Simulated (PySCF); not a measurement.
# C2H8BFSi: one change and its effect

System: C2H8BFSi.
Method of the first run: GIAO PBE0/6-31G* NMR shielding, non-relativistic, gas phase (PySCF 2.14.0).

The geometry comes from this level: PBE0-D3(BJ)/def2-SVP. Text and figures count atoms from 1; the logs count them from 0 in places.

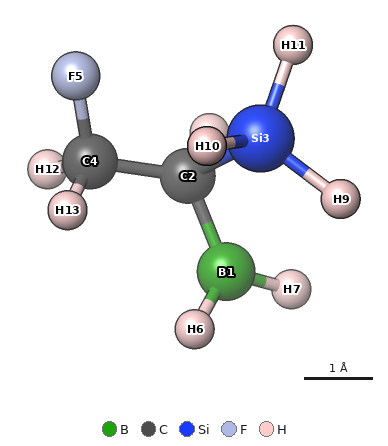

Figure 1. The input geometry (ball-and-stick view, seen at a tilt; atoms are numbered from 1 in the order of the input). Bond lengths as drawn: B–C 1.54 Å, B–H 1.21 Å, C–C 1.51 Å, C–F 1.38 Å, C–H 1.10 Å, C–Si 1.94 Å and H–Si 1.49 to 1.50 Å.

**The input, the first run**
```
{"job": {"kind": "nmr", "xc": "PBE0", "basis": "6-31G*", "pop": true}, "charge": 0, "multiplicity": 1}
B      0.012216     1.588824     0.033161
C     -0.422603     0.168772     0.424414
Si     1.356738    -0.574978     0.252626
C     -1.359440    -0.599389    -0.475176
F     -1.224851    -1.961680    -0.287185
H      0.083218     1.901893    -1.136763
H      0.367373     2.380276     0.873845
H     -0.681210     0.049933     1.488795
H      2.375566     0.519250     0.346449
H      1.493562    -1.218630    -1.082341
H      1.601265    -1.543914     1.356035
H     -2.409588    -0.338584    -0.260099
H     -1.157470    -0.376094    -1.536461
```

The first line tells a small driver script what to run in PySCF; the rest is the geometry in Å.

Launched with:
```bash
OMP_NUM_THREADS=1 python <driver script> task.json out
```

Hardware: 1 CPU thread, shared host.

**Output (the first run)**
```
coarse grid: 10928 points
cycle   1  E = -494.7792967052  dE =  1.812e-01  |g| = 4.986e-01  |ddm| = 2.922e+00
cycle   2  E = -494.7578815556  dE =  2.142e-02  |g| = 6.371e-01  |ddm| = 8.933e-01
cycle   3  E = -494.8279638978  dE = -7.008e-02  |g| = 4.874e-02  |ddm| = 5.081e-01
cycle   4  E = -494.8283448606  dE = -3.810e-04  |g| = 2.504e-02  |ddm| = 6.222e-02
cycle   5  E = -494.8285039847  dE = -1.591e-04  |g| = 4.912e-03  |ddm| = 2.787e-02
cycle   6  E = -494.8285099949  dE = -6.010e-06  |g| = 1.375e-03  |ddm| = 6.022e-03
final grid: 100136 points
cycle   7  E = -494.7965585565  dE = -1.579e-05  |g| = 7.880e-03  |ddm| = 1.648e-02
cycle   8  E = -494.7965455880  dE =  1.297e-05  |g| = 1.126e-02  |ddm| = 1.576e-02
cycle   9  E = -494.7965729946  dE = -2.741e-05  |g| = 5.848e-04  |ddm| = 8.976e-03
cycle  10  E = -494.7965730633  dE = -6.873e-08  |g| = 1.605e-04  |ddm| = 6.891e-04
cycle  11  E = -494.7965730681  dE = -4.787e-09  |g| = 4.232e-05  |ddm| = 1.739e-04
cycle  12  E = -494.7965730686  dE = -4.538e-10  |g| = 1.203e-05  |ddm| = 4.922e-05
converged SCF energy = -494.7965730686

GIAO shielding tensors (ppm)
atom      isotropic    diamagn.    paramagn.     s11        s22        s33       span
  0 B       54.191     198.829    -144.638     -4.441     26.320    140.693    145.134
  1 C      154.384     248.279     -93.896    114.981    166.559    181.610     66.629
  2 Si     482.761     881.597    -398.836    428.339    482.443    537.502    109.164
  3 C      113.750     242.533    -128.783     79.475    102.102    159.672     80.196
  4 F      405.980     471.831     -65.851    356.600    391.917    469.422    112.822
  5 H       25.344      30.747      -5.403     19.949     26.934     29.149      9.200
  6 H       25.250      30.252      -5.002     20.492     26.492     28.766      8.274
  7 H       28.654      30.029      -1.376     25.434     27.566     32.961      7.527
  8 H       28.434      29.142      -0.708     25.333     26.906     33.062      7.729
  9 H       28.160      29.726      -1.566     24.747     26.513     33.219      8.473
 10 H       28.025      29.012      -0.987     24.807     25.893     33.374      8.567
 11 H       26.961      27.970      -1.009     22.517     27.243     31.121      8.604
 12 H       27.085      29.477      -2.392     23.116     26.835     31.304      8.188
```

For the second run the input was changed thus:
```diff
-"basis": "6-31G*"
+"basis": "IGLO-III"
```

Predict how the results change.

The total energy of the second run is 77.5 kcal/mol lower, which measures the change of settings and not a stability. The HOMO goes from −8.62 to −8.80 eV. The LUMO goes from −1.00 to −1.42 eV. The dipole moment goes from 0.69 to 0.76 D. Of all shieldings, the largest change is that of Si3, by −34.3 ppm. The SCF takes 14 iterations against 12. The basis functions go from 90 to 264.

**Output (the second run)**
```
coarse grid: 10928 points
cycle   1  E = -494.8658079477  dE =  1.602e-01  |g| = 5.146e-01  |ddm| = 2.281e+00
cycle   2  E = -494.8384111747  dE =  2.740e-02  |g| = 6.854e-01  |ddm| = 7.278e-01
cycle   3  E = -494.9115533411  dE = -7.314e-02  |g| = 6.960e-02  |ddm| = 4.393e-01
cycle   4  E = -494.9121001992  dE = -5.469e-04  |g| = 3.325e-02  |ddm| = 5.246e-02
cycle   5  E = -494.9123459014  dE = -2.457e-04  |g| = 7.045e-03  |ddm| = 2.389e-02
cycle   6  E = -494.9123564846  dE = -1.058e-05  |g| = 1.924e-03  |ddm| = 5.086e-03
cycle   7  E = -494.9123574679  dE = -9.833e-07  |g| = 2.633e-04  |ddm| = 1.598e-03
final grid: 100136 points
cycle   8  E = -494.9200804520  dE = -7.931e-05  |g| = 6.838e-03  |ddm| = 4.756e-02
cycle   9  E = -494.9200722593  dE =  8.193e-06  |g| = 9.383e-03  |ddm| = 8.422e-03
cycle  10  E = -494.9200903857  dE = -1.813e-05  |g| = 9.511e-04  |ddm| = 4.686e-03
cycle  11  E = -494.9200905082  dE = -1.226e-07  |g| = 3.494e-04  |ddm| = 7.898e-04
cycle  12  E = -494.9200905294  dE = -2.115e-08  |g| = 7.965e-05  |ddm| = 2.520e-04
cycle  13  E = -494.9200905307  dE = -1.351e-09  |g| = 2.194e-05  |ddm| = 5.937e-05
cycle  14  E = -494.9200905309  dE = -1.172e-10  |g| = 3.124e-06  |ddm| = 1.643e-05
converged SCF energy = -494.9200905309

GIAO shielding tensors (ppm)
atom      isotropic    diamagn.    paramagn.     s11        s22        s33       span
  0 B       34.489     193.519    -159.030    -30.666      3.238    130.893    161.559
  1 C      138.348     253.385    -115.037     93.286    152.666    169.091     75.805
  2 Si     448.481     889.608    -441.127    387.641    448.658    509.144    121.503
  3 C       94.835     243.783    -148.948     55.403     80.973    148.130     92.727
  4 F      390.933     464.782     -73.849    348.336    368.886    455.578    107.242
  5 H       24.960      30.097      -5.138     19.350     26.932     28.597      9.247
  6 H       24.827      29.430      -4.602     20.066     26.286     28.130      8.064
  7 H       27.923      30.043      -2.119     24.847     27.187     31.736      6.890
  8 H       27.797      29.391      -1.594     24.522     26.231     32.638      8.116
  9 H       27.730      30.116      -2.386     24.348     26.034     32.808      8.459
 10 H       27.433      29.344      -1.910     24.283     25.260     32.757      8.474
 11 H       26.397      27.854      -1.458     22.145     26.858     30.188      8.043
 12 H       26.529      29.516      -2.987     22.712     26.194     30.681      7.970
```

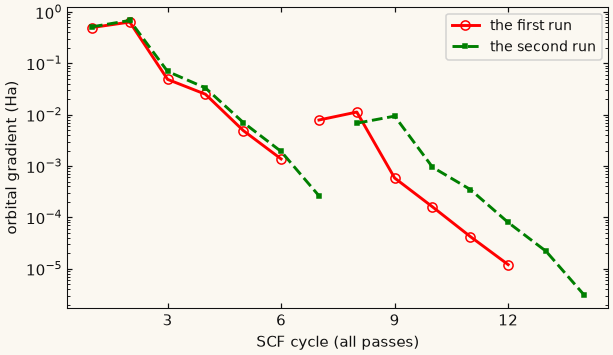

Figure 2. Convergence of the two runs: orbital gradient against the SCF cycle. A break in a curve parts two SCF passes (coarse and final grid). The first run takes 12 cycles in all, and the second run takes 14.

**The two runs side by side**

| quantity | the first run | the second run |
| --- | --- | --- |
| outcome | converged | converged |
| total energy (hartree) | −494.796573 | −494.920091 |
| HOMO (eV) | −8.62 | −8.80 |
| LUMO (eV) | −1.00 | −1.42 |
| dipole moment (D) | 0.69 | 0.76 |
| shielding of B1 (ppm) | 54.2 | 34.5 |
| shielding of C2 (ppm) | 154.4 | 138.3 |
| shielding of Si3 (ppm) | 482.8 | 448.5 |
| shielding of C4 (ppm) | 113.7 | 94.8 |
| shielding of F5 (ppm) | 406.0 | 390.9 |
| shielding of H8 (ppm) | 28.7 | 27.9 |
| shielding of H9 (ppm) | 28.4 | 27.8 |
| SCF iterations | 12 | 14 |
| basis functions | 90 | 264 |
| wall time (shared host) | 7.6 s | 33 s |

Hardware used for the timed runs behind this: one thread of Arm Neoverse V1. The machines were shared with other jobs.
